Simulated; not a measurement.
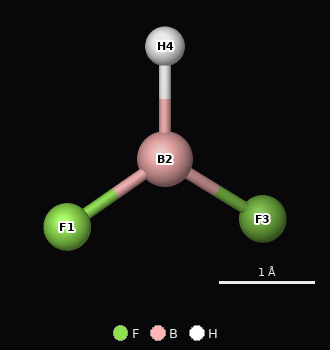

The input geometry (ball-and-stick view, seen at a tilt; atoms are numbered from 1 in the order of the input).

## Geometry relaxation of BHF2

- system: BHF2
- method: CAM-B3LYP/def2-SVP, RKS

The geometry comes from this level: PBE0-D4/def2-TZVP. Figures and captions count atoms from 1; the log counts them from 0 in places.

### Input file
```yaml
crystal:
  periodic: [false, false, false]
  atoms:
    - symbol: F
      position_ang: [1.154300, 0.456900, -0.361900]
    - symbol: B
      position_ang: [-0.001900, -0.031000, 0.025200]
    - symbol: F
      position_ang: [-1.095400, 0.528700, -0.438900]
    - symbol: H
      position_ang: [-0.057000, -0.954600, 0.775600]
basis:
  gaussian:
    orbitals: def2-SVP
hamiltonian:
  xc: {name: CAM-B3LYP}
relax:
  f_tol: 0.002
```

Run on 1 thread of Arm Neoverse V1, 24 GiB of memory available, shared host.

Launched with:
```bash
dft run molecule.yaml --threads 1 --pin off --max-ram 3480MiB --events-out events.jsonl --progress --plain --runs-dir runs
```

### Log
```
The last accepted step is kept in runs//last_step.txt (removed where the run ends without a failure and the disk answers)
Functional definition: CAM-B3LYP
  name "CAM-B3LYP"
  parameter alpha = 0.19
  parameter beta = 0.46
  parameter omega = 0.33/bohr
  parameter ac = 0.81
  exchange = (1 - alpha - beta)*b88_x + beta*b88_x_sr(omega) + alpha*exact_x + beta*exact_x_lr(omega)
  correlation = (1 - ac)*vwn5_c + ac*lyp_c
496 factors; integrals over basis functions are off by at most 2.4e-4 eV
127 factors; integrals over basis functions are off by at most 2.0e-6 eV
mean field evaluation 1: about -6121.2357 eV, gradient 3.3e1 eV
mean field evaluation 2: about -6120.6464 eV, gradient 4.1e1 eV
mean field evaluation 4: about -6122.9218 eV, gradient 1.9e-1 eV
mean field evaluation 8: about -6122.9218 eV, gradient 1.9e-3 eV
mean field -6122.92183660 eV, -225.0132272295 hartree, gradient 1.0e-5 eV, S^2 0.000000; 0 other end points of the search recorded, 0 dependent functions left out
the calculation of the forces begins
reference -6122.92191434 eV, -225.0132300864 hartree; 12, 12 occupied and 35, 35 virtual orbitals, 496 factors
relax step   1: F+E_penalty+E_count = -6122.92183660 eV  Δ(F+E_penalty+E_count) = +0.000e0 eV  max|allowed force component| = 2.306e-1 eV/Å  Δτ_max = 0.0000 Å  (21 SCF iters, accepted)
these checks for a lower state are left out or cut short: starts, cluster_reference, orbital_swaps, neighbouring_geometries, increment
496 factors; integrals over basis functions are off by at most 2.4e-4 eV
127 factors; integrals over basis functions are off by at most 2.0e-6 eV
mean field evaluation 16: about -6122.9231 eV, gradient 1.8e-4 eV
mean field -6122.92305039 eV, -225.0132718354 hartree, gradient 1.6e-5 eV, S^2 0.000000; 0 other end points of the search recorded, 0 dependent functions left out
the calculation of the forces begins
reference -6122.92312825 eV, -225.0132746970 hartree; 12, 12 occupied and 35, 35 virtual orbitals, 496 factors
relax step   2: F+E_penalty+E_count = -6122.92305039 eV  Δ(F+E_penalty+E_count) = -1.214e-3 eV  max|allowed force component| = 7.183e-2 eV/Å  Δτ_max = 0.0049 Å  (20 SCF iters, accepted)
these checks for a lower state are left out or cut short: starts, cluster_reference, orbital_swaps, neighbouring_geometries, increment
496 factors; integrals over basis functions are off by at most 2.4e-4 eV
127 factors; integrals over basis functions are off by at most 2.1e-6 eV
mean field -6122.92311437 eV, -225.0132741866 hartree, gradient 1.9e-5 eV, S^2 0.000000; 0 other end points of the search recorded, 0 dependent functions left out
the calculation of the forces begins
reference -6122.92319228 eV, -225.0132770500 hartree; 12, 12 occupied and 35, 35 virtual orbitals, 496 factors
relax step   3: F+E_penalty+E_count = -6122.92311437 eV  Δ(F+E_penalty+E_count) = -6.398e-5 eV  max|allowed force component| = 3.029e-2 eV/Å  Δτ_max = 0.0023 Å  (22 SCF iters, accepted)
these checks for a lower state are left out or cut short: starts, cluster_reference, orbital_swaps, neighbouring_geometries, increment
496 factors; integrals over basis functions are off by at most 2.4e-4 eV
127 factors; integrals over basis functions are off by at most 2.1e-6 eV
mean field -6122.92317099 eV, -225.0132762674 hartree, gradient 1.7e-5 eV, S^2 0.000000; 0 other end points of the search recorded, 0 dependent functions left out
the calculation of the forces begins
reference -6122.92324891 eV, -225.0132791309 hartree; 12, 12 occupied and 35, 35 virtual orbitals, 496 factors
relax step   4: F+E_penalty+E_count = -6122.92317099 eV  Δ(F+E_penalty+E_count) = -5.662e-5 eV  max|allowed force component| = 1.886e-4 eV/Å  Δτ_max = 0.0021 Å  (21 SCF iters, accepted)
496 factors; integrals over basis functions are off by at most 2.4e-4 eV
127 factors; integrals over basis functions are off by at most 2.1e-6 eV
mean field evaluation 32: about -6122.9231 eV, gradient 2.1e-2 eV
```

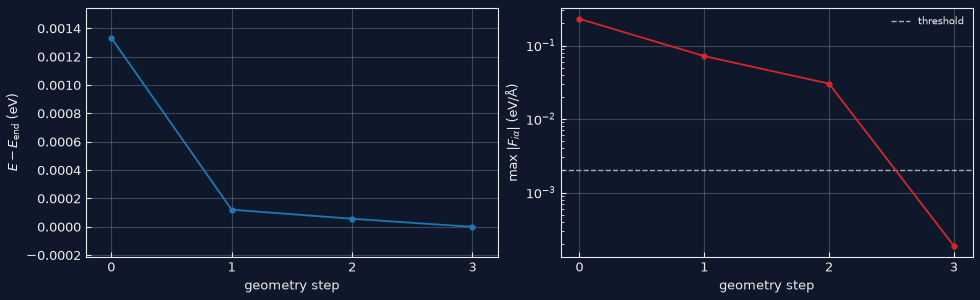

Progress of the relaxation, step by step (the first geometry is step 0 here and step 1 in the log). After 3 geometry steps the energy has fallen by 0.001 eV. The largest force component goes from 0.23 to 0.00019 eV/Å. The largest move after the best rigid fit is that of H4, 0.007 Å. Largest moves by element: H 0.007 Å, F 0.004 Å, B 0.002 Å. Among the contacts that change: B2–H4 1.191 → 1.200 Å. (Atoms are counted from 1 in the order of the input.)

```
mean field -6122.92317099 eV, -225.0132762674 hartree, gradient 1.7e-5 eV, S^2 0.000000; 1 other end points of the search recorded, 0 dependent functions left out
the calculation of the forces begins
reference -6122.92324891 eV, -225.0132791309 hartree; 12, 12 occupied and 35, 35 virtual orbitals, 496 factors
Total energy: -6122.92324891 eV, -225.0132791309 hartree
Atom 0 at     1.151138     0.458879    -0.363398 Å, force     0.000037     0.000058    -0.000031 eV/Å
Atom 1 at    -0.001766    -0.029498     0.023962 Å, force     0.000131    -0.000189     0.000103 eV/Å
Atom 2 at    -1.092058     0.530479    -0.440181 Å, force    -0.000112     0.000051    -0.000026 eV/Å
Atom 3 at    -0.057314    -0.959860     0.779617 Å, force    -0.000056     0.000080    -0.000046 eV/Å
Dipole moment:    -0.007716    -0.129139     0.104892 e Å
```

### Trajectory as extended XYZ (Å, eV, eV/Å), 4 frames, from step=1 to step=4
```
4
Properties=species:S:1:pos:R:3:forces:R:3 step=1 energy=-6122.92184
F     1.1543    0.4569   -0.3619   -0.1339  -0.0277   0.0215
B    -0.0019   -0.0310    0.0252    0.0180   0.2306  -0.1876
F    -1.0954    0.5287   -0.4389    0.1263  -0.0344   0.0291
H    -0.0570   -0.9546    0.7756   -0.0103  -0.1685   0.1370
4
Properties=species:S:1:pos:R:3:forces:R:3 step=2 energy=-6122.92305
F     1.1523    0.4584   -0.3630   -0.0521  -0.0132   0.0093
B    -0.0018   -0.0300    0.0242    0.0063   0.0718  -0.0554
F    -1.0933    0.5300   -0.4399    0.0485  -0.0156   0.0121
H    -0.0572   -0.9584    0.7788   -0.0027  -0.0431   0.0339
4
Properties=species:S:1:pos:R:3:forces:R:3 step=3 energy=-6122.92311
F     1.1511    0.4584   -0.3640    0.0001   0.0083   0.0097
B    -0.0018   -0.0281    0.0256    0.0006  -0.0262  -0.0303
F    -1.0921    0.5300   -0.4408   -0.0004   0.0084   0.0097
H    -0.0573   -0.9602    0.7792   -0.0002   0.0095   0.0108
4
Properties=species:S:1:pos:R:3:forces:R:3 step=4 energy=-6122.92317
F     1.1511    0.4589   -0.3634    0.0000   0.0001   0.0000
B    -0.0018   -0.0295    0.0240    0.0001  -0.0002   0.0001
F    -1.0921    0.5305   -0.4402   -0.0001   0.0001   0.0000
H    -0.0573   -0.9599    0.7796   -0.0001   0.0001   0.0000
```

### Results in brief

- outcome: converged
- total energy: −225.013279 hartree
- basis functions: 47
- largest force: 0.000 eV/Å
- SCF solution under orbital rotations: stable
- dipole moment: 0.80 D
- wall time: 4.5 s
- peak memory: 0.1 GiB
